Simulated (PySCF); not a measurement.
# C5H7NOSi: what the fields show

| atom | x (Å) | y (Å) | z (Å) |
| --- | --- | --- | --- |
| Si | -2.7981 | 0.2984 | -0.2867 |
| O | -1.4751 | -0.5552 | -0.7852 |
| C | -0.2555 | -0.3067 | -0.3245 |
| C | 0.8320 | -1.0586 | -0.7778 |
| C | 2.0810 | -0.7642 | -0.2710 |
| C | 2.2113 | 0.2580 | 0.6622 |
| C | 1.0709 | 0.9402 | 1.0425 |
| N | -0.1329 | 0.6678 | 0.5639 |
| H | -3.7870 | -0.3984 | -1.1005 |
| H | -3.0004 | 0.1232 | 1.1472 |
| H | -2.6499 | 1.7069 | -0.6357 |
| H | 0.6727 | -1.8406 | -1.5028 |
| H | 2.9469 | -1.3231 | -0.5961 |
| H | 3.1725 | 0.5145 | 1.0783 |
| H | 1.1073 | 1.7457 | 1.7642 |

Geometry: GFN2-xTB.

Level of theory: PBE0/pcSseg-1, SCF density, gas phase, non-relativistic (PySCF 2.14.0).

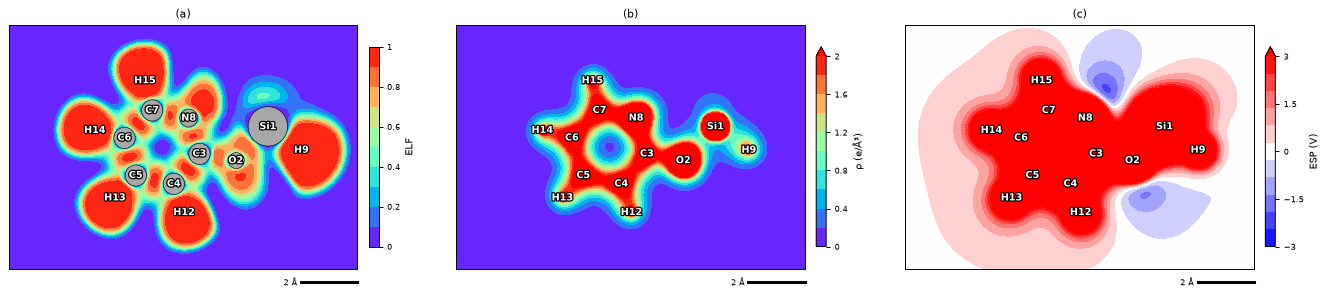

Figure 1. (a) electron localisation function; (b) total electron density; (c) electrostatic potential on the plane of atoms C5, C6 and C7. Grey discs cover the atomic cores in the ELF map.

> Interpret the plot.

- Atoms in the plane: Si, O, C, N and H.
- C–N (1.32 Å): ρ is about 2.5 e/Å³ halfway; the ELF peaks at about 0.90 between the atoms; a covalent bond.
- C–O (1.33 Å): ρ is about 2.5 e/Å³ halfway; the ELF peaks at about 0.90 between the atoms, as expected for a polar covalent bond.
- C–C (1.38 Å): ρ at the midpoint is about 2.1 e/Å³; the ELF peaks at about 0.95 between the atoms (a covalent bond).
- Si–O (1.65 Å): ρ is about 1.1 e/Å³ halfway; the ELF peaks at about 0.85 between the atoms (a shared but strongly polarised pair).
- C–H (1.08 Å): ρ is about 2 e/Å³ halfway; the ELF climbs to about 1 towards the hydrogen, as it does in any bond to H: an ordinary covalent bond to hydrogen.
- The ELF also peaks beside O2 and N8, away from the bonds: lone-pair regions.
- In this plane, outside the dense part of the molecule, the potential is most negative (−2.0 V) near N8.

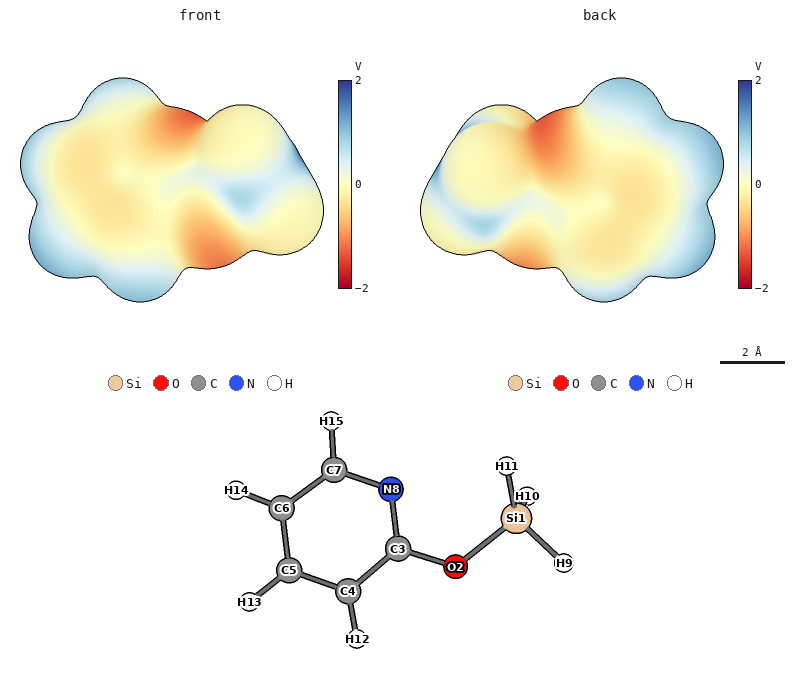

Figure 2. The electrostatic potential painted on the density surface at 0.002 e/bohr³, seen from the front and from behind; red is negative and blue positive. The bare structure is drawn below in the same view.

> Which sites attract a positive test charge, and which a negative one?

A positive charge is drawn to the negative regions and a negative charge to the positive ones. The most negative region (about −1.3 V) lies over N8, the most positive (about +1.5 V) over Si1. N8 is a likely acceptor of a hydrogen bond.

> What dipole moment does the calculation give?

Its dipole moment is 1.53 D.

A run of the PBE0/pcSseg-1 NMR shielding calculation behind this (15 atoms in its input) took 52 s (wall time) on one thread of Arm Neoverse N1, with a peak memory of 0.8 GiB. The host was shared, so the time is rough.
